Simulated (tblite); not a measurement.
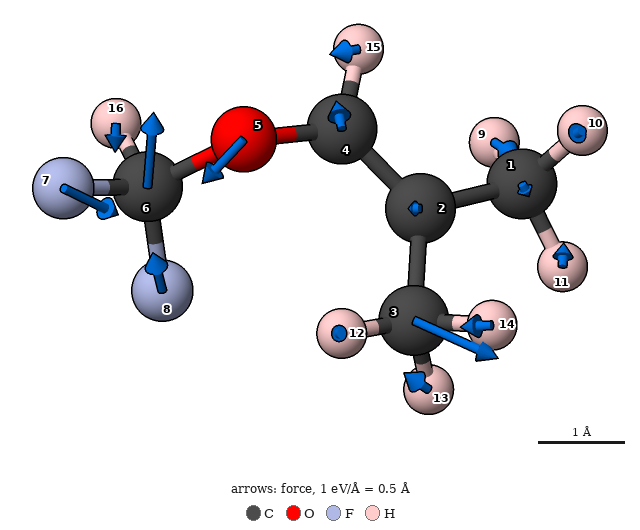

Starting geometry of C5H8F2O with the computed forces as blue arrows. A ball-and-stick model, seen at a tilt.

Theory: GFN2-xTB geometry optimisation, gas phase (tblite). 

> What follows when this structure is relaxed?

It isn't relaxed: the largest force vector, on C3, is 2.29 eV/Å. The final displacements have little in common with the starting forces (cosine between the two patterns 0.19). Over 102 geometry steps the energy falls by 13.7 kcal/mol. F8 moves most after the best rigid fit: 1.12 Å. By element the largest moves are F 1.12 Å, H 0.84 Å, O 0.77 Å, C 0.54 Å. Near-neighbour distances that change, for instance: O5–C6 1.409 → 1.339 Å, C6–F7 1.402 → 1.341 Å, C3–H14 1.132 → 1.089 Å, C1–H9 1.120 → 1.086 Å. Bond angles that change, for instance: C2–C4–H15 115.6° → 123.3°, O5–C6–H16 107.7° → 114.9°, F7–C6–F8 112.2° → 105.6°. Among other motions, groups turn about C4–O5 by about 70°, C1–C2 by about 40°, O5–C6 by about 30°. The run took 0.57 s on 1 thread of Arm Neoverse V1, with other jobs on the host.
